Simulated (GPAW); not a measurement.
**STM contrast on MoSi2As4 monolayer**

Aim: Tersoff-Hamann images of MoSi2As4 monolayer at several biases.

Method: GPAW, PAW setups; layer in a repeated cell with vacuum, relaxation of atoms and in-plane cell, in the first sound run; inputs show where later runs differ, in GPAW 26.7.0.

**1. The structure**

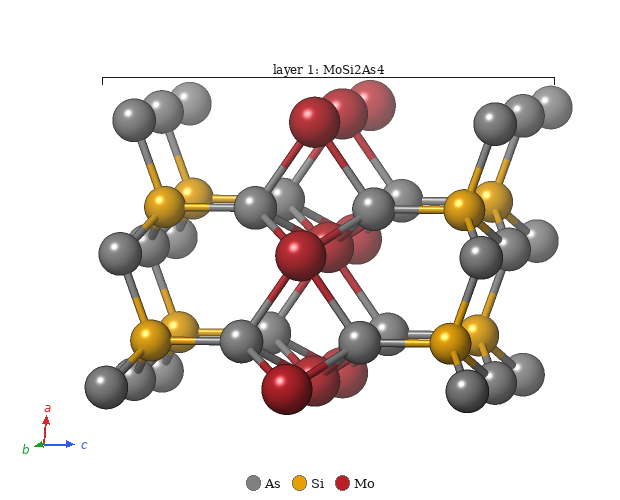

The cell as given, from the side, with the c axis across the page (arsenic grey, silicon orange, molybdenum red). 2×2×1 cells are drawn. Bonds to atoms that aren't drawn are left out. Some periodic images of atoms are drawn too.

The cell holds 7 atoms: 4 As, 2 Si and 1 Mo. Its edges and angles: a = 3.630 Å, b = 3.630 Å, c = 24.910 Å, α = 90.0°, β = 90.0°, γ = 120.0°. Vacuum lies along c.

**2. Relaxation**

Forces are removed first; all later runs use this geometry.

Input file run.py:

```python
import json
import numpy as np
from ase import Atoms
from ase.filters import FrechetCellFilter
from ase.optimize import BFGS
from gpaw import GPAW, PW

slab = Atoms(
    ['As', 'Si', 'As', 'Mo', 'As', 'Si', 'As'],
    positions=[
        [0.00000, 0.00000, 8.00000],
        [-0.00000, 2.09578, 8.76197],
        [-0.00000, 2.09578, 10.99197],
        [0.00000, 0.00000, 12.45513],
        [-0.00000, 2.09578, 13.91829],
        [-0.00000, 2.09578, 16.14829],
        [0.00000, 0.00000, 16.91026]],
    cell=[[3.63, 0.0, 0.0], [-1.815, 3.14367, 0.0], [0.0, 0.0, 24.9103]],
    pbc=[True, True, True])

slab.calc = GPAW(mode=PW(600), xc='PBE', kpts={'size': (9, 9, 1), 'gamma': True},
                 occupations={'name': 'fermi-dirac', 'width': 0.05}, nbands='200%',
                 convergence={'density': 1e-05}, maxiter=200,
                 symmetry={'tolerance': 1e-3}, txt='slab.txt')
result = {}
# The in-plane cell is free; stress needs a cell that repeats along all three vectors
path = []
opt = BFGS(FrechetCellFilter(slab, mask=[1, 1, 0, 0, 0, 1]), maxstep=0.2)
opt.attach(lambda: path.append((slab.get_potential_energy(), slab.positions.tolist(), slab.get_forces().tolist())))
result['relaxed'] = bool(opt.run(fmax=0.02, steps=45))
result['path'] = path
result['cell'] = slab.cell.tolist()
print('in-plane lattice', slab.cell.cellpar().round(4)[[0, 1, 5]])
energy = slab.get_potential_energy()
fermi = slab.calc.get_fermi_level()
v = slab.calc.get_electrostatic_potential().mean((0, 1)) - fermi
n = slab.calc.get_pseudo_density().mean((0, 1))
L = slab.cell[2, 2]
z = np.arange(len(v)) * L / len(v)
low, high = slab.positions[:, 2].min(), slab.positions[:, 2].max()
below, above = np.interp([low - 5.8, high + 5.8], z, v)
slopes = [np.interp(x, z, np.gradient(v, z)) for x in (low - 5.8, high + 5.8)]
eps = np.array([[slab.calc.get_eigenvalues(k, s) for k in range(len(slab.calc.get_ibz_k_points()))]
                for s in range(slab.calc.get_number_of_spins())]) - fermi
top, bottom = eps[eps < 0].max(), eps[eps > 0].min()
dipole = slab.get_dipole_moment()[2]
print(f'energy {energy:.4f} eV, Fermi level {fermi:.4f} eV, dipole {dipole:.5f} e A')
print(f'potential 5.8 A off the faces, from the Fermi level: lower {below:.4f} eV, upper {above:.4f} eV')
print(f'slope of the potential there: lower {slopes[0]:.5f}, upper {slopes[1]:.5f} eV/A')
print(f'nearest levels on the mesh: {top:.4f} and {bottom:.4f} eV')
print('magnetic moment', round(slab.get_magnetic_moment(), 3))
result.update(energy=energy, fermi=fermi, dipole=dipole, below=below, above=above, slopes=slopes, edges=[top, bottom],
              z=z.tolist(), v=v.tolist(), n=n.tolist(), positions=slab.positions.tolist(),
              forces=slab.get_forces(apply_constraint=False).tolist(), moments=slab.get_magnetic_moments().tolist())
json.dump(result, open('result.json', 'w'))
```

Launch:

```sh
> OMP_NUM_THREADS=1 OPENBLAS_NUM_THREADS=1 python run.py
```

Log:

```text
Step          Energy          fmax
BFGS:    0      -39.934114        3.364297
BFGS:    1      -40.350002        2.866184
BFGS:    2      -41.064827        1.311012
BFGS:    3      -41.114588        0.983110
BFGS:    4      -41.311920        0.794960
BFGS:    5      -41.418554        0.601043
BFGS:    6      -41.462808        0.343583
BFGS:    7      -41.473051        0.381743
BFGS:    8      -41.483795        0.383094
BFGS:    9      -41.497191        0.328892
BFGS:   10      -41.510606        0.308135
BFGS:   11      -41.520248        0.265100
BFGS:   12      -41.523942        0.122752
BFGS:   13      -41.524717        0.027195
BFGS:   14      -41.524801        0.006105
in-plane lattice [  3.6106   3.6106 120.    ]
energy -41.5248 eV, Fermi level 1.2683 eV, dipole -0.00099 e A
potential 5.8 A off the faces, from the Fermi level: lower 4.5868 eV, upper 4.5886 eV
slope of the potential there: lower -0.00058, upper -0.00051 eV/A
nearest levels on the mesh: -0.3810 and 0.3761 eV
magnetic moment 0.0
```

Elapsed: 24 min, on 1 thread of Arm Neoverse V2, shared host; peak memory 0.64 GiB.

This step gave:

```yaml
dipole_along_the_normal: -9.92e-4 e·Å
levels_nearest_the_fermi_level_on_the_mesh: -0.3810, 0.3761 eV from the Fermi level
```

The electrostatic potential energy of an electron (without an applied field's), less the Fermi level, planar mean oscillates, so the rows of the table below give means over windows of 1 Å about each position, cut where the curve ends. Its maxima inside the range that stand out by 2 % of the span (Å: eV): 8.1: -9.80, 9.8: 1.62, 11.7: -5.93, 13.2: -5.93, 15.1: 1.63, 16.8: -9.80. Its minima: 7.5: -14.9, 8.6: -11.8, 11.0: -13.5, 12.5: -17.2, 13.9: -13.5, 16.3: -11.8, 17.4: -14.9.

Table of electrostatic potential energy of an electron (without an applied field's), less the Fermi level, planar mean by z; means over each step:

```csv
z (Å),"electrostatic potential energy of an electron (without an applied field's), less the Fermi level, planar mean (eV)"
0,4.59
1,4.59
2,4.59
3,4.59
4,4.58
5,4.52
6,3.59
7,-6.52
8,-11.6
9,-5.94
10,-0.141
11,-10.4
12,-10.8
13,-9.88
14,-10.2
15,0.310
16,-7.00
17,-11.9
18,-5.01
19,3.82
20,4.54
21,4.59
22,4.59
23,4.59
24,4.59
```

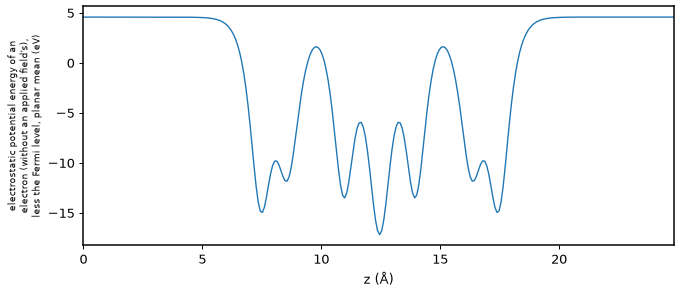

Electrostatic potential energy of an electron (without an applied field's), less the Fermi level, planar mean against z.

The pseudo valence density, planar mean oscillates, so the rows of the table below give means over windows of 2.5 Å about each position, cut where the curve ends. Its maxima inside the range that stand out by 2 % of the span (Å: e/Å³): 7.1: 0.259, 8.0: 0.399, 10.6: 0.251, 12.5: 1.27, 14.4: 0.251, 17.0: 0.399, 17.8: 0.259. Its minima: 7.4: 0.183, 9.7: 0.130, 10.9: 0.171, 14.0: 0.171, 15.2: 0.130, 17.5: 0.183.

The pseudo valence density, planar mean by z; means over each step:

```csv
z (Å),"pseudo valence density, planar mean (e/Å³)"
2.5,8.5e-6
5.0,0.00935
7.5,0.244
10.0,0.184
12.5,0.622
15.0,0.182
17.5,0.239
20.0,0.00739
22.5,6.6e-6
```

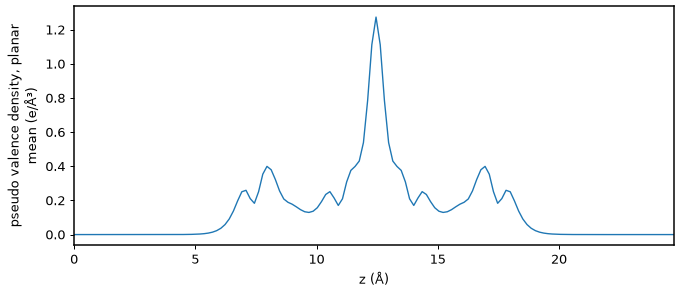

Pseudo valence density, planar mean against z.

The relaxation lowered the energy of the cell by 1.59 eV (energies extrapolated to zero smearing; the optimiser's log prints free energies). The largest force left on a free atom is 0.0061 eV/Å.

**3. Plane waves, PBE**

With the geometry fixed, the planar mean of the potential gives the vacuum level on each side.

This step: GPAW, PAW setups; slab in vacuum (GPAW 26.7.0).

The cell differs from the one that the last finished run ended in (c 24.910 → 26.000 Å).

Input file run.py:

```python
import json
import numpy as np
from ase import Atoms
from ase.dft.stm import STM
from gpaw import GPAW, PW

slab = Atoms(
    ['As', 'Si', 'As', 'Mo', 'As', 'Si', 'As'],
    positions=[
        [-0.00000, 0.00000, 8.00000],
        [0.00000, 2.08460, 9.12704],
        [0.00000, 2.08460, 11.50288],
        [0.00000, 0.00000, 12.99980],
        [0.00000, 2.08460, 14.49672],
        [0.00000, 2.08460, 16.87256],
        [-0.00000, 0.00000, 17.99960]],
    cell=[[3.61064, -0.0, 0.0], [-1.80532, 3.1269, 0.0], [0.0, 0.0, 25.9996]],
    pbc=[True, True, False])

slab.calc = GPAW(mode=PW(400), xc='PBE', kpts={'size': (9, 9, 1), 'gamma': True},
                 occupations={'name': 'fermi-dirac', 'width': 0.05}, nbands='200%',
                 convergence={'density': 1e-05}, maxiter=200,
                 poissonsolver={'dipolelayer': 'xy'},
                 symmetry={'tolerance': 1e-3}, txt='slab.txt')
result = {}
energy = slab.get_potential_energy()
fermi = slab.calc.get_fermi_level()
v = slab.calc.get_electrostatic_potential().mean((0, 1)) - fermi
n = slab.calc.get_pseudo_density().mean((0, 1))
L = slab.cell[2, 2]
z = np.arange(len(v)) * L / len(v)
low, high = slab.positions[:, 2].min(), slab.positions[:, 2].max()
below, above = np.interp([low - 5.8, high + 5.8], z, v)
slopes = [np.interp(x, z, np.gradient(v, z)) for x in (low - 5.8, high + 5.8)]
eps = np.array([[slab.calc.get_eigenvalues(k, s) for k in range(len(slab.calc.get_ibz_k_points()))]
                for s in range(slab.calc.get_number_of_spins())]) - fermi
top, bottom = eps[eps < 0].max(), eps[eps > 0].min()
dipole = slab.get_dipole_moment()[2]
print(f'energy {energy:.4f} eV, Fermi level {fermi:.4f} eV, dipole {dipole:.5f} e A')
print(f'potential 5.8 A off the faces, from the Fermi level: lower {below:.4f} eV, upper {above:.4f} eV')
print(f'slope of the potential there: lower {slopes[0]:.5f}, upper {slopes[1]:.5f} eV/A')
print(f'nearest levels on the mesh: {top:.4f} and {bottom:.4f} eV')
print('magnetic moment', round(slab.get_magnetic_moment(), 3))
result.update(energy=energy, fermi=fermi, dipole=dipole, below=below, above=above, slopes=slopes, edges=[top, bottom],
              z=z.tolist(), v=v.tolist(), n=n.tolist(), positions=slab.positions.tolist(),
              forces=slab.get_forces(apply_constraint=False).tolist(), moments=slab.get_magnetic_moments().tolist())

# Images need the states of the whole zone, up to time reversal
slab.calc = slab.calc.fixed_density(symmetry={'point_group': False}, txt='states.txt', nbands='260%',
                                    convergence={'bands': 'CBM+0.8'})
stm = STM(slab)
result['stm'] = []
for bias in [-0.5, 0.5]:
    height = high + 3.5
    current = stm.get_averaged_current(bias, height)
    x, y, h = stm.scan(bias, current)
    i, f = divmod(height / L * stm.ldos.shape[2], 1)
    I = abs((1 - f) * stm.ldos[:, :, int(i)] + f * stm.ldos[:, :, int(i) + 1])
    print(f'bias {bias} V: mean current at 3.5 A {current:.4e}, corrugation {np.ptp(h):.4f} A')
    result['stm'].append(dict(bias=bias, current=current, h=(h - high).tolist(), I=I.tolist()))
json.dump(result, open('result.json', 'w'))
```

Log:

```text
energy -41.4952 eV, Fermi level 1.0236 eV, dipole -0.00013 e A
potential 5.8 A off the faces, from the Fermi level: lower 4.5873 eV, upper 4.5873 eV
slope of the potential there: lower -0.00005, upper 0.00005 eV/A
nearest levels on the mesh: -0.3810 and 0.3762 eV
magnetic moment 0.0
bias -0.5 V: mean current at 3.5 A 8.3975e-07, corrugation 0.1229 A
bias 0.5 V: mean current at 3.5 A 1.5285e-10, corrugation 25.8374 A
```

Run time: 3.4 min. Hardware: 1 thread; peak memory 0.56 GiB.

Numbers from this step:

```yaml
dipole_along_the_normal: -1.35e-4 e·Å
levels_nearest_the_fermi_level_on_the_mesh: -0.3810, 0.3762 eV from the Fermi level
upper_work_function: 4.587 eV
lower_work_function: 4.587 eV
corrugation_minus_0p5: 0.1229 Å
upper_ionisation_energy: 4.968 eV
```

The electrostatic potential energy of an electron (without an applied field's), less the Fermi level, planar mean oscillates, so the rows of the table below give means over windows of 2 Å about each position, cut where the curve ends. Its maxima inside the range that stand out by 2 % of the span (Å: eV): 8.7: -9.78, 10.3: 1.61, 12.2: -5.99, 13.8: -5.99, 15.7: 1.61, 17.3: -9.78. Its minima: 8.0: -15.0, 9.1: -11.8, 11.5: -13.4, 13.0: -17.2, 14.5: -13.4, 16.9: -11.8, 18.0: -15.0.

The electrostatic potential energy of an electron (without an applied field's), less the Fermi level, planar mean by z; means over each step:

```csv
z (Å),"electrostatic potential energy of an electron (without an applied field's), less the Fermi level, planar mean (eV)"
0,4.59
2,4.59
4,4.59
6,4.12
8,-8.74
10,-3.19
12,-10.3
14,-10.3
16,-3.19
18,-8.74
20,4.12
22,4.59
24,4.59
```

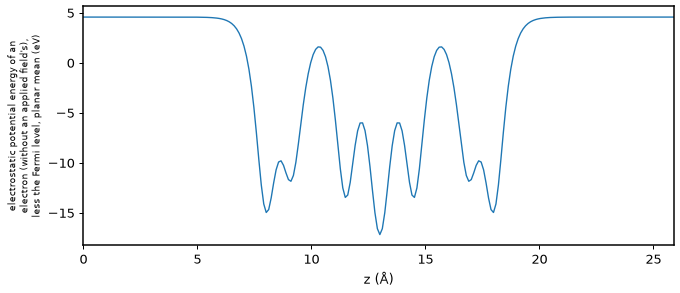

Electrostatic potential energy of an electron (without an applied field's), less the Fermi level, planar mean against z.

The pseudo valence density, planar mean oscillates, so the rows of the table below give means over windows of 2.5 Å about each position, cut where the curve ends. Its maxima inside the range that stand out by 2 % of the span (Å: e/Å³): 7.6: 0.264, 8.4: 0.394, 11.0: 0.252, 13.0: 1.27, 14.9: 0.252, 17.5: 0.394, 18.4: 0.264. Its minima: 8.0: 0.189, 10.2: 0.130, 11.5: 0.171, 14.5: 0.171, 15.8: 0.130, 18.0: 0.189.

Pseudo valence density, planar mean against z; means over each step:

```csv
z (Å),"pseudo valence density, planar mean (e/Å³)"
2.5,1.9e-6
5.0,0.00207
7.5,0.193
10.0,0.195
12.5,0.590
15.0,0.221
17.5,0.255
20.0,0.0312
22.5,3.0e-5
```

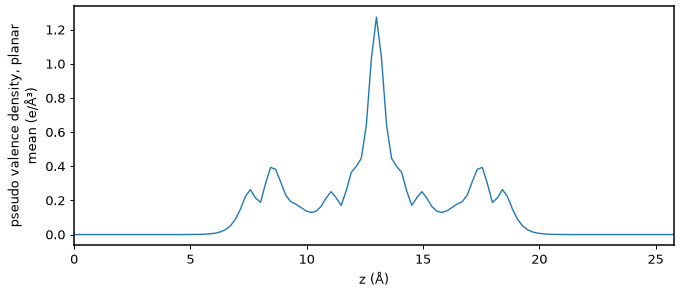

Pseudo valence density, planar mean against z.

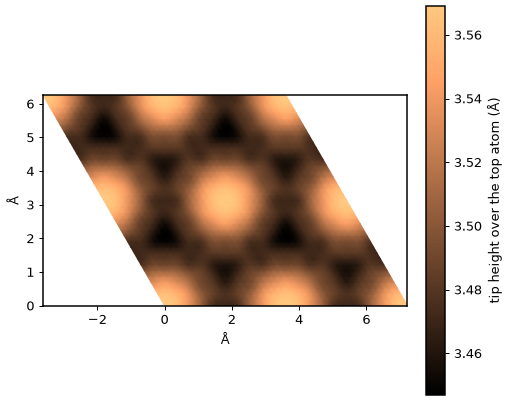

Tip height over the top atom over a1 and a2. Sample bias -0.5 V, constant current at the mean current 3.5 Å over the top atom. The cell is repeated, with its origin at the lower left corner.

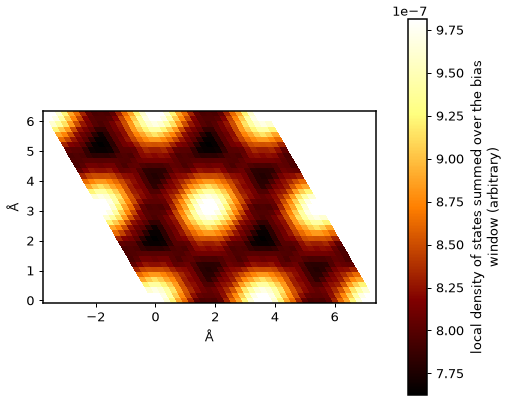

Local density of states summed over the bias window over a1 and a2. Sample bias -0.5 V, constant height 3.5 Å over the top atom. The cell is repeated, with its origin at the lower left corner.

The layer is gapped, so the Fermi level lies somewhere inside the gap, set by smearing and numerics, and these work functions are no property of the material; the band edges below the vacuum level are. The potential is flat to 5.2e-5 eV/Å where it is read, so the vacuum is wide enough. At 0.5 V the search found no usable constant-current contour near the set height, so the printed corrugation is no image; it is left out.

**4. A changed run**

One more run, with changed settings.

run.py, as its differences from that of step 3:

```diff
@@ -3,4 +3,4 @@
 from ase import Atoms
-from ase.dft.stm import STM
 from gpaw import GPAW, PW
+from gpaw.external import ConstantElectricField
 
@@ -21,4 +21,5 @@
                  occupations={'name': 'fermi-dirac', 'width': 0.05}, nbands='200%',
-                 convergence={'density': 1e-05}, maxiter=200,
+                 convergence={'density': 1e-05}, maxiter=100,
                  poissonsolver={'dipolelayer': 'xy'},
+                 external=ConstantElectricField(3.0, [0, 0, 1]),
                  symmetry={'tolerance': 1e-3}, txt='slab.txt')
@@ -46,16 +47,2 @@
               forces=slab.get_forces(apply_constraint=False).tolist(), moments=slab.get_magnetic_moments().tolist())
-
-# Images need the states of the whole zone, up to time reversal
-slab.calc = slab.calc.fixed_density(symmetry={'point_group': False}, txt='states.txt', nbands='260%',
-                                    convergence={'bands': 'CBM+0.8'})
-stm = STM(slab)
-result['stm'] = []
-for bias in [-0.5, 0.5]:
-    height = high + 3.5
-    current = stm.get_averaged_current(bias, height)
-    x, y, h = stm.scan(bias, current)
-    i, f = divmod(height / L * stm.ldos.shape[2], 1)
-    I = abs((1 - f) * stm.ldos[:, :, int(i)] + f * stm.ldos[:, :, int(i) + 1])
-    print(f'bias {bias} V: mean current at 3.5 A {current:.4e}, corrugation {np.ptp(h):.4f} A')
-    result['stm'].append(dict(bias=bias, current=current, h=(h - high).tolist(), I=I.tolist()))
 json.dump(result, open('result.json', 'w'))
```

Log:

```text
energy -45.6755 eV, Fermi level -1.7482 eV, dipole 3.08770 e A
potential 5.8 A off the faces, from the Fermi level: lower 34.7706 eV, upper -12.6158 eV
slope of the potential there: lower -2.05946, upper 0.04763 eV/A
nearest levels on the mesh: -0.1173 and 0.0014 eV
magnetic moment 0.0
```

Run time: 6 min. Hardware: 1 thread; peak memory 0.44 GiB.

The run finished. A setting was moved off its sound value on purpose, so it serves as a test and not as the result.

The fault put into the input: a field far too strong (field = 3.0).

The two runs compared:

```csv
quantity,this run,sound run,difference
dipole along the normal (e·Å),3.0877,-1.345e-4,3.09
```

The two runs differ clearly in the dipole along the normal: 3.09 e·Å against -1.3e-4 e·Å.

**5. Summary of results**

| Quantity | Value |
| --- | --- |
| work function, both faces (Fermi level placed in the gap by the smearing) | 4.59 eV |
| ionisation energy from the upper face (highest filled level on the mesh) | 4.97 eV |
| electron affinity from the upper face (lowest empty Kohn-Sham level on the mesh) | 4.21 eV |
| dipole along the normal | -1.3e-4 e Å, near the numerical noise |
| corrugation at -0.5 V | 0.123 Å |

**Reading.** At -0.5 V the tip height varies by 0.12 Å over the cell. Negative sample bias images filled states, positive bias empty ones. The levels nearest the Fermi level on the mesh lie 0.757 eV apart, so the slab is gapped there: the smearing puts the Fermi level inside the gap, and from either face the ionisation energy is the work function plus 0.38 eV. Both are Kohn-Sham levels on the mesh, and semilocal gaps are too small, so the affinity tends to come out too large and the ionisation energy too small. The images are of Tersoff-Hamann type: an s-wave tip, no tip-sample forces, heights closer than in a microscope. Biases count from a Fermi level whose place in the gap is arbitrary, so only their reach past the band edges has a meaning. The layer's cell and atoms come from the relaxation; spin-orbit coupling and temperature are left out.

[Logs are printed without paths, hosts, clocks, repeated set-up lines and the standing remarks that a program may print on its own settings, such as how far it seeks lower states.]

[Hosts, paths, dates, database ids (printed as entryN), source tags and the programs' standing remarks are cut or masked in the printed files.]
